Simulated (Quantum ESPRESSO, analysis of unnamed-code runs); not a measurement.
## Vibrations at C_Si in Si (Fd-3m) from displaced atoms (Quantum ESPRESSO)

Aim: the highest vibrational modes at C_Si in Si (Fd-3m), charge 0, from forces under small displacements. Model: a cell of 64 host atoms with 1 Si taken out and 1 C put in.

Method: Quantum ESPRESSO plane-wave DFT, PBE, GBRV 1.5 PBE potentials; relaxation and finite-displacement force constants of a defect supercell, in Quantum ESPRESSO 7.5.

### Step 1. The structure

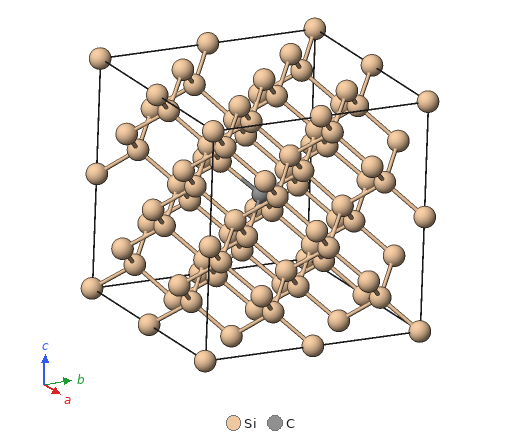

Start, viewed slightly off an axis; silicon light orange, carbon grey. Bonds to atoms that aren't drawn are left out. Some periodic images of atoms are drawn too.

The cell holds 64 atoms: 63 Si and 1 C. Cell: a = 10.936 Å, b = 10.936 Å, c = 10.936 Å, α = 90.0°, β = 90.0°, γ = 90.0°. It derives from Si. Nearest the centre at fractional (0.500, 0.500, 0.500): C57 at 0.04 Å, Si16 at 2.35 Å, Si23 at 2.36 Å, Si38 at 2.38 Å, Si61 at 2.40 Å, Si59 at 3.84 Å, Si50 at 3.84 Å, Si27 at 3.85 Å.

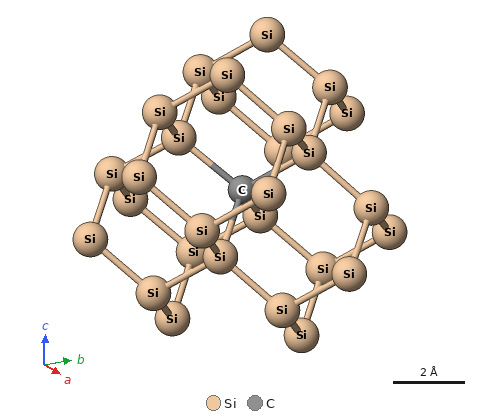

The atoms within 5 Å of the centre.

The host's cell was relaxed beforehand at this level; the supercell's shortest repeat is 10.9 Å, and it is sampled at the zone centre.

### Step 2. Relaxation

Harmonic modes want a structure without forces; the start is slightly displaced and has no symmetry.

File pw.in:

```
&CONTROL
  calculation = 'relax'
  prefix = 'pwscf'
  outdir = './tmp'
  pseudo_dir = './pseudo'
  tprnfor = .true.
  disk_io = 'low'
  nstep = 90
  forc_conv_thr = 0.00047
  etot_conv_thr = 0.0001
/
&SYSTEM
  ibrav = 0
  nat = 64
  ntyp = 2
  ecutwfc = 45
  ecutrho = 360
  nbnd = 136
  occupations = 'smearing'
  smearing = 'fd'
  degauss = 0.00073499
  nosym = .true.
/
&ELECTRONS
  conv_thr = 6d-08
  electron_maxstep = 100
  mixing_beta = 0.5
/
&IONS
  ion_dynamics = 'bfgs'
/
ATOMIC_SPECIES
Si    28.0850 si_pbe_v1.uspp.F.UPF
C     12.0110 c_pbe_v1.2.uspp.F.UPF
CELL_PARAMETERS angstrom
  10.9364689377    0.0000000000    0.0000000000
   0.0000000000   10.9364689377    0.0000000000
   0.0000000000    0.0000000000   10.9364689377
ATOMIC_POSITIONS crystal
Si    -0.0010998954   -0.0018164350   -0.0003406423
Si     0.0005766650    0.2515581536    0.2501504687
Si     0.2492420122   -0.0010763717    0.2510269482
Si     0.2522421995    0.2503741182   -0.0016915816
Si     0.1236856838    0.1271945188    0.1252782650
Si     0.1226242768    0.3748852058    0.3734045683
Si     0.3741368950    0.1243306718    0.3740216494
Si     0.3757589906    0.3749134739    0.1241915609
Si     0.0005618420    0.0011381946    0.4977464984
Si    -0.0003521202    0.2486548482    0.7497625076
Si     0.2482314876    0.0000283781    0.7499480375
Si     0.2495825832    0.2485627082    0.4994566020
Si     0.1235031793    0.1231412528    0.6253083066
Si     0.1234784624    0.3766051288    0.8759828414
Si     0.3722598788    0.1253732405    0.8734889319
Si     0.3750453399    0.3750598438    0.6222727535
Si    -0.0003201525    0.4996491692    0.0013194394
Si    -0.0016204227    0.7510122672    0.2484926953
Si     0.2495456154    0.4988472424    0.2519870188
Si     0.2507793371    0.7533352618    0.0008804255
Si     0.1261589564    0.6261530452    0.1241679972
Si     0.1249039519    0.8768521365    0.3744561077
Si     0.3752589495    0.6249708908    0.3758355757
Si     0.3744995065    0.8747910269    0.1253324402
Si     0.0001413022    0.4988136398    0.5012286183
Si    -0.0017809421    0.7483526005    0.7482409883
Si     0.2513262584    0.4995054048    0.7486681674
Si     0.2484418809    0.7505776057    0.4985532250
Si     0.1232552711    0.6258421270    0.6233586461
Si     0.1245577574    0.8749907262    0.8743891968
Si     0.3749258070    0.6268362053    0.8742910498
Si     0.3732727874    0.8724807970    0.6247191514
Si     0.4995168591    0.0003635875   -0.0006367383
Si     0.4993435197    0.2490106737    0.2492871194
Si     0.7502197602   -0.0005216758    0.2501377618
Si     0.7526075883    0.2506571383   -0.0021616984
Si     0.6273776361    0.1254770420    0.1237087972
Si     0.6262440701    0.3750242157    0.3741561922
Si     0.8741311059    0.1236374508    0.3750659980
Si     0.8764659439    0.3745541722    0.1255771846
Si     0.5025725571   -0.0016658813    0.5003532068
Si     0.4995797040    0.2485471690    0.7485929912
Si     0.7499790355    0.0005950688    0.7492708938
Si     0.7500745998    0.2509905510    0.5004067509
Si     0.6261914314    0.1256328308    0.6256693280
Si     0.6275053343    0.3758547163    0.8751775772
Si     0.8759737290    0.1237393687    0.8745368183
Si     0.8760879483    0.3758651605    0.6271236677
Si     0.5000143644    0.4979943328    0.0026707618
Si     0.5014989657    0.7485478803    0.2518870218
Si     0.7500444423    0.4975120917    0.2494234603
Si     0.7493020089    0.7521819403   -0.0010863680
Si     0.6246521491    0.6246204065    0.1244802169
Si     0.6237462945    0.8753004904    0.3764768999
Si     0.8758558215    0.6237278813    0.3734229612
Si     0.8751631791    0.8740308844    0.1241356913
C      0.4976962017    0.5026752121    0.5012571962
Si     0.4986642297    0.7512456629    0.7518412988
Si     0.7467225893    0.4992470905    0.7494678723
Si     0.7508891185    0.7498334031    0.4996839501
Si     0.6249199403    0.6275419435    0.6279625382
Si     0.6242801702    0.8737296028    0.8786929924
Si     0.8736562235    0.6242135460    0.8750501737
Si     0.8756628002    0.8764113818    0.6255362479
K_POINTS gamma
```

Run with:

```bash
> OMP_NUM_THREADS=1 mpirun -n 4 pw.x -in pw.in > pw.out
```

Output:

```text
[shortened: banners, details of potentials and solvers, and blank lines are left out]
     gamma-point specific algorithms are used
     bravais-lattice index     =            0
     lattice parameter (alat)  =      20.6669  a.u.
     unit-cell volume          =    8827.3017 (a.u.)^3
     number of atoms/cell      =           64
     number of atomic types    =            2
     number of electrons       =       256.00
     number of Kohn-Sham states=          136
     kinetic-energy cutoff     =      45.0000  Ry
     charge density cutoff     =     360.0000  Ry
     scf convergence threshold =      6.0E-08
     mixing beta               =       0.5000
     number of iterations used =            8  plain     mixing
     energy convergence thresh.=      1.0E-04
     force convergence thresh. =      4.7E-04
     Exchange-correlation= SLA  PW   PBE  PBE
                           (   1   4   3   4   0   0   0)
     nstep                     =           90
     crystal axes: (cart. coord. in units of alat)
               a(1) = (   1.000000   0.000000   0.000000 )
               a(2) = (   0.000000   1.000000   0.000000 )
               a(3) = (   0.000000   0.000000   1.000000 )
     PseudoPot. # 1 for Si read from file:
     si_pbe_v1.uspp.F.UPF
     Pseudo is Ultrasoft + core correction, Zval =  4.0
[...]
PseudoPot. # 2 for C  read from file:
     c_pbe_v1.2.uspp.F.UPF
     Pseudo is Ultrasoft + core correction, Zval =  4.0
     atomic species   valence    mass     pseudopotential
     Si                4.00    28.08500     Si( 1.00)
     C                 4.00    12.01100     C ( 1.00)
     No symmetry found
     site n.     atom                  positions (alat units)
         1        Si     tau(   1) = (  -0.0010999  -0.0018164  -0.0003406  )
         2        Si     tau(   2) = (   0.0005767   0.2515582   0.2501505  )
         3        Si     tau(   3) = (   0.2492420  -0.0010764   0.2510269  )
         4        Si     tau(   4) = (   0.2522422   0.2503741  -0.0016916  )
[...]
number of k points=     1  Fermi-Dirac smearing, width (Ry)=  0.0007
                       cart. coord. in units 2pi/alat
        k(    1) = (   0.0000000   0.0000000   0.0000000), wk =   2.0000000
     Dense  grid:   509179 G-vectors     FFT dimensions: ( 125, 125, 125)
     Smooth grid:   180047 G-vectors     FFT dimensions: (  90,  90,  90)
     starting charge     255.9577, renormalised to     256.0000
     Self-consistent Calculation
     iteration #  1     ecut=    45.00 Ry     beta= 0.50
     total energy              =    -615.21402296 Ry
     estimated scf accuracy    <       2.14060577 Ry
     iteration #  2     ecut=    45.00 Ry     beta= 0.50
     total energy              =    -615.13535754 Ry
     estimated scf accuracy    <       0.84353768 Ry
     iteration #  3     ecut=    45.00 Ry     beta= 0.50
     total energy              =    -615.20357444 Ry
     estimated scf accuracy    <       0.80972445 Ry
[...]
estimated scf accuracy    <       0.00000152 Ry
[... 124 further cycles ...]
     iteration #  5     ecut=    45.00 Ry     beta= 0.50
     total energy              =    -615.48221826 Ry
     estimated scf accuracy    <          8.9E-09 Ry
     iteration #  6     ecut=    45.00 Ry     beta= 0.50
     total energy              =    -615.48221827 Ry
     estimated scf accuracy    <          7.6E-10 Ry
     iteration #  7     ecut=    45.00 Ry     beta= 0.50
     End of self-consistent calculation
          k = 0.0000 0.0000 0.0000 ( 22513 PWs)   bands (ev):
    -6.6498  -5.6375  -4.7493  -4.7493  -4.7491  -4.7183  -4.7181  -4.4377
    -3.8716  -3.8714  -3.8713  -3.7843  -3.7843  -3.7841  -3.7779  -3.7777
    -3.7775  -3.7710  -3.7707  -3.5854  -3.5292  -3.5290  -3.5288  -2.3342
    -1.8093  -1.8091  -1.8090  -1.7420  -1.7420  -1.6871  -1.6466  -1.6463
[...]
the Fermi energy is     6.2297 ev
!    total energy              =    -615.48221827 Ry
     estimated scf accuracy    <          2.7E-10 Ry
     smearing contrib. (-TS)   =      -0.00000000 Ry
     internal energy E=F+TS    =    -615.48221827 Ry
     The total energy is F=E-TS. E is the sum of the following terms:
     one-electron contribution =     149.55924407 Ry
     hartree contribution      =      41.07757862 Ry
     xc contribution           =    -274.16807665 Ry
     ewald contribution        =    -531.95096430 Ry
     convergence has been achieved in   7 iterations
     Forces acting on atoms (cartesian axes, Ry/au):
     atom    1 type  1   force =    -0.00009388    0.00001891   -0.00001444
     atom    2 type  1   force =    -0.00007931   -0.00010586   -0.00005734
     atom    3 type  1   force =    -0.00026670    0.00010206   -0.00026621
     atom    4 type  1   force =    -0.00025461   -0.00017826    0.00020111
[...]
Total force =     0.002230     Total SCF correction =     0.000030
     Energy error            =      1.0E-05 Ry
     Gradient error          =      4.7E-04 Ry/Bohr
     number of scf cycles    =  16
     number of bfgs steps    =  15
     energy             old  =    -615.4822081212 Ry
     energy             new  =    -615.4822182657 Ry
     CASE: energy            _new < energy            _old
     new trust radius        =       0.0016735700 bohr
     new conv_thr            =       0.0000000006 Ry
ATOMIC_POSITIONS (crystal)
Si              -0.0001003461       -0.0002263987       -0.0000451813
Si              -0.0005998242        0.2500379089        0.2499313823
Si               0.2500676974       -0.0004859928        0.2500308798
Si               0.2499713558        0.2502963711       -0.0007137094
[...]
Self-consistent Calculation
     iteration #  1     ecut=    45.00 Ry     beta= 0.50
     total energy              =    -615.48222668 Ry
     estimated scf accuracy    <       0.00000188 Ry
     iteration #  2     ecut=    45.00 Ry     beta= 0.50
     total energy              =    -615.48222678 Ry
     estimated scf accuracy    <       0.00000049 Ry
     iteration #  3     ecut=    45.00 Ry     beta= 0.50
     total energy              =    -615.48222680 Ry
     estimated scf accuracy    <       0.00000052 Ry
[...]
estimated scf accuracy    <       0.00000004 Ry
     iteration #  5     ecut=    45.00 Ry     beta= 0.50
     total energy              =    -615.48222689 Ry
     estimated scf accuracy    <          6.0E-09 Ry
     iteration #  6     ecut=    45.00 Ry     beta= 0.50
     total energy              =    -615.48222689 Ry
     estimated scf accuracy    <          6.3E-10 Ry
     iteration #  7     ecut=    45.00 Ry     beta= 0.50
     End of self-consistent calculation
          k = 0.0000 0.0000 0.0000 ( 22513 PWs)   bands (ev):
    -6.6473  -5.6375  -4.7494  -4.7493  -4.7492  -4.7184  -4.7182  -4.4375
    -3.8716  -3.8714  -3.8712  -3.7844  -3.7842  -3.7841  -3.7782  -3.7781
    -3.7779  -3.7710  -3.7709  -3.5848  -3.5291  -3.5290  -3.5290  -2.3341
    -1.8089  -1.8087  -1.8087  -1.7422  -1.7421  -1.6868  -1.6467  -1.6466
[...]
the Fermi energy is     6.2299 ev
!    total energy              =    -615.48222689 Ry
     estimated scf accuracy    <          2.4E-10 Ry
     smearing contrib. (-TS)   =      -0.00000000 Ry
     internal energy E=F+TS    =    -615.48222689 Ry
     The total energy is F=E-TS. E is the sum of the following terms:
     one-electron contribution =     149.56865558 Ry
     hartree contribution      =      41.07298266 Ry
     xc contribution           =    -274.16804513 Ry
     ewald contribution        =    -531.95582001 Ry
     convergence has been achieved in   7 iterations
     Forces acting on atoms (cartesian axes, Ry/au):
     atom    1 type  1   force =    -0.00004344    0.00010932   -0.00001353
     atom    2 type  1   force =    -0.00012271   -0.00008276    0.00003833
     atom    3 type  1   force =    -0.00009755    0.00008460   -0.00019928
     atom    4 type  1   force =    -0.00017530   -0.00010283    0.00019858
[...]
Total force =     0.002033     Total SCF correction =     0.000030
     Energy error            =      8.6E-06 Ry
     Gradient error          =      3.7E-04 Ry/Bohr
     bfgs converged in  17 scf cycles and  16 bfgs steps
     (criteria: energy <  1.0E-04 Ry, force <  4.7E-04 Ry/Bohr)
     End of BFGS Geometry Optimization
     Final energy             =    -615.4822268913 Ry
Begin final coordinates
ATOMIC_POSITIONS (crystal)
Si              -0.0001003461       -0.0002263987       -0.0000451813
Si              -0.0005998242        0.2500379089        0.2499313823
Si               0.2500676974       -0.0004859928        0.2500308798
Si               0.2499713558        0.2502963711       -0.0007137094
[...]
End final coordinates
   JOB DONE.
```

Elapsed: 21 min, on 4 MPI ranks of Arm Neoverse N1, shared host; peak memory 3.6 GiB.

Relaxation path:

```
step  energy less that of the first step (eV)
   0                                   0.0000
   1                                  -0.5470
   2                                  -1.0036
   3                                  -1.5096
   4                                  -1.8999
   5                                  -1.9793
   6                                  -2.0806
   7                                  -2.1138
   8                                  -2.1220
   9                                  -2.1281
  10                                  -2.1301
  11                                  -2.1309
  12                                  -2.1315
  13                                  -2.1318
  14                                  -2.1320
  15                                  -2.1322
  16                                  -2.1323
```

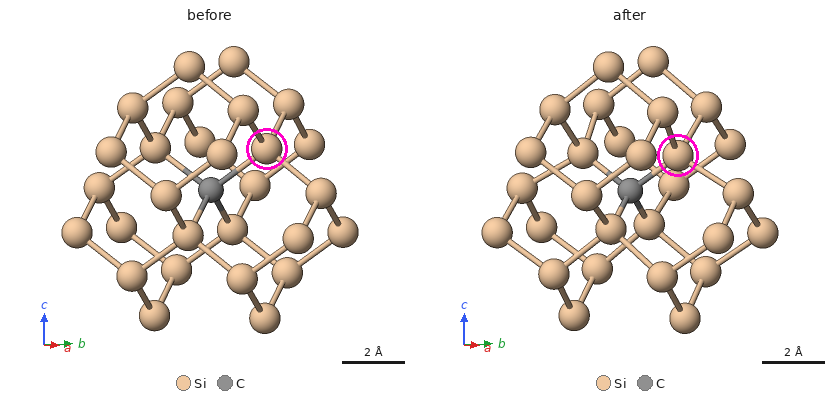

Before and after: the atoms that start within 5 Å of the centre. Si61, which moves most, is ringed if it is among them.

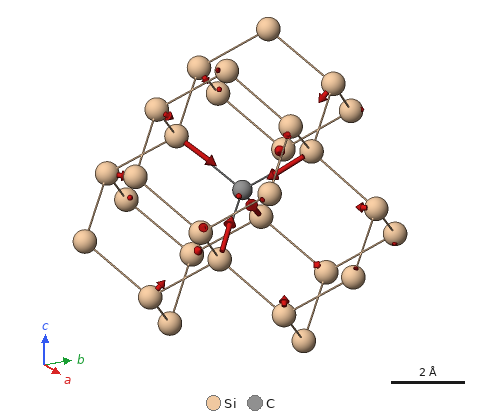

Displacements in the relaxation near the centre, exaggerated; the longest in the cell stands for 0.37 Å.

The atoms that moved most (Å):

```csv
atom,dx,dy,dz,length
Si61,-0.193,-0.218,-0.224,0.368
Si38,-0.207,0.193,0.201,0.347
Si23,0.186,-0.191,0.181,0.322
Si16,0.190,0.192,-0.164,0.316
Si58,0.003,-0.076,-0.084,0.113
Si28,0.077,-0.069,0.022,0.105
Si12,0.069,0.078,-0.005,0.104
Si34,-0.002,0.073,0.071,0.102
```

From the first step to the last the energy fell by 2.132 eV, and the largest move was 0.37 Å (Si61).

### Step 3. Displaced atoms

Forces at +u and −u give one row of force constants by a central difference; the threshold is tighter, since small differences of forces are read.

5 atoms, the light atom and those nearest to it (Si16, Si23, Si38, C57 and Si61) are moved by ±0.015 Å along x, y and z, one at a time: 30 runs. The first:

File pw.in:

```
&CONTROL
  calculation = 'scf'
  prefix = 'pwscf'
  outdir = './tmp'
  pseudo_dir = './pseudo'
  tprnfor = .true.
  disk_io = 'low'
/
&SYSTEM
  ibrav = 0
  nat = 64
  ntyp = 2
  ecutwfc = 45
  ecutrho = 360
  nbnd = 136
  occupations = 'smearing'
  smearing = 'fd'
  degauss = 0.00073499
  nosym = .true.
/
&ELECTRONS
  conv_thr = 1d-09
  electron_maxstep = 100
  mixing_beta = 0.5
  startingpot = 'file'
  startingwfc = 'file'
/
ATOMIC_SPECIES
Si    28.0850 si_pbe_v1.uspp.F.UPF
C     12.0110 c_pbe_v1.2.uspp.F.UPF
CELL_PARAMETERS angstrom
  10.9364689377    0.0000000000    0.0000000000
   0.0000000000   10.9364689377    0.0000000000
   0.0000000000    0.0000000000   10.9364689377
ATOMIC_POSITIONS crystal
Si    -0.0001003461   -0.0002263987   -0.0000451813
Si    -0.0005998242    0.2500379089    0.2499313823
[... 13 atom lines left out ...]
Si     0.3937679127    0.3926016264    0.6073100433
[... 6 atom lines left out ...]
Si     0.3922473734    0.6074976732    0.3924172281
[... 14 atom lines left out ...]
Si     0.6073005062    0.3926321581    0.3925118693
[... 18 atom lines left out ...]
C      0.4998280389    0.5001514317    0.4999275270
[... 1 atom line left out ...]
Si     0.7438086775    0.4991746243    0.7442180227
[... 1 atom line left out ...]
Si     0.6072754328    0.6075814197    0.6074423023
[... 2 atom lines left out ...]
Si     0.8720801610    0.8722225860    0.6245395915
K_POINTS gamma
```

Output:

```text
[shortened: banners, details of potentials and solvers, and blank lines are left out]
[banner, memory and clock lines left out]
     gamma-point specific algorithms are used
     bravais-lattice index     =            0
     lattice parameter (alat)  =      20.6669  a.u.
     unit-cell volume          =    8827.3017 (a.u.)^3
     number of atoms/cell      =           64
     number of atomic types    =            2
     number of electrons       =       256.00
     number of Kohn-Sham states=          136
     kinetic-energy cutoff     =      45.0000  Ry
     charge density cutoff     =     360.0000  Ry
     scf convergence threshold =      1.0E-09
     mixing beta               =       0.5000
     number of iterations used =            8  plain     mixing
     Exchange-correlation= SLA  PW   PBE  PBE
                           (   1   4   3   4   0   0   0)
     crystal axes: (cart. coord. in units of alat)
               a(1) = (   1.000000   0.000000   0.000000 )
[...]
The initial density is read from file :
     ./tmp/pwscf.save/charge-density
     Self-consistent Calculation
     iteration #  1     ecut=    45.00 Ry     beta= 0.50
     total energy              =    -615.48100078 Ry
     estimated scf accuracy    <       0.00302326 Ry
     iteration #  2     ecut=    45.00 Ry     beta= 0.50
[...]
total energy              =    -615.48213174 Ry
     estimated scf accuracy    <          4.4E-09 Ry
     iteration # 11     ecut=    45.00 Ry     beta= 0.50
[...]
k = 0.0000 0.0000 0.0000 ( 22513 PWs)   bands (ev):
    -6.6640  -5.6390  -4.7505  -4.7491  -4.7471  -4.7183  -4.7177  -4.4380
[...]
the Fermi energy is     6.2281 ev
!    total energy              =    -615.48213174 Ry
     estimated scf accuracy    <          7.2E-10 Ry
[...]
convergence has been achieved in  11 iterations
     Forces acting on atoms (cartesian axes, Ry/au):
     atom    1 type  1   force =    -0.00005942    0.00014180   -0.00004643
[...]
Total force =     0.008238     Total SCF correction =     0.000052
```

Run time: 90 s. Hardware: 4 MPI ranks; peak memory 2.8 GiB.

Force on C57 when it is itself moved (eV/Å):

```csv
move,Fx,Fy,Fz
−x,0.1761,-0.0024,-0.0011
+x,-0.1786,-0.0026,-0.0012
−y,-0.0011,0.1748,-0.0012
+y,-0.0014,-0.1799,-0.0012
−z,-0.0012,-0.0025,0.1762
+z,-0.0013,-0.0025,-0.1785
```

The 30 runs took 44 min together.

### Step 4. The modes

The force constants among the moved atoms are symmetrised, corrected on the diagonal by the sum over all atoms, weighted by the masses and diagonalised.

Frequencies (cm⁻¹): 248, 248, 248, 329, 329, 329, 350, 351, 351, 359, 359, 373, 558, 558, 558.

The highest, neighbours within 1.3 cm⁻¹ together:

```
mode (cm⁻¹)  modes   mostly on  share
        558      3         C57   0.82
        373      1  4 Si atoms   1.00
        359      2  4 Si atoms   1.00
        351      3  4 Si atoms   1.00
        329      3  4 Si atoms   1.00
```

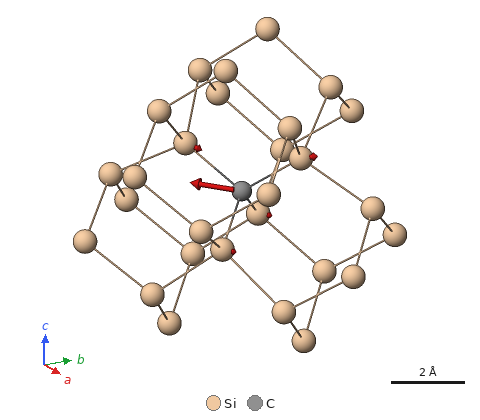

Displacements in the mode at 558 cm⁻¹; arrows are exaggerated.

With one mass changed (modes that lie mostly on that atom and can be followed):

| atom | new mass (u) | mode (cm⁻¹) | with the new mass (cm⁻¹) | old over new |
| --- | --- | --- | --- | --- |
| C57 | 13.003 | 558 | 541 | 1.033 |
| C57 | 13.003 | 558 | 540 | 1.033 |
| C57 | 13.003 | 558 | 540 | 1.033 |

### Step 5. What came out

* atoms displaced: 5
* highest modes: 558 (3 modes), 373, 359 (2 modes), 351 (3 modes) cm⁻¹
* highest mode lies on: C57, share 0.82

In words: The highest mode lies at 558 cm⁻¹, with a share of 0.82 on C57. In the relaxed cell the nearest neighbours of C57 are Si16 at 2.04 Å, Si61 at 2.04 Å and Si38 at 2.04 Å. A mass of 13.00 u on C57 moves the 558 cm⁻¹ mode to 541 cm⁻¹, a ratio of 1.033 against 1.040 for the atom alone on a fixed wall. The host's spectrum isn't part of this session; modes inside it are discrete here only because the other atoms are held. The runs told in this session's steps took 66 min of wall time together, on 4 MPI ranks. Limits: harmonic modes at zero temperature, one cell at the zone centre, and PBE's own bond lengths, which move frequencies by a few per cent; hydrogen in a bridge or a short hydrogen bond is strongly anharmonic, and modes on the outer displaced atoms depend on the cut.

[Logs are printed without paths, hosts, clocks, repeated set-up lines and the standing remarks that a program may print on its own settings, such as how far it seeks lower states.]

[Hosts, paths, dates, database ids (printed as entryN), source tags and the programs' standing remarks are cut or masked in the printed files.]
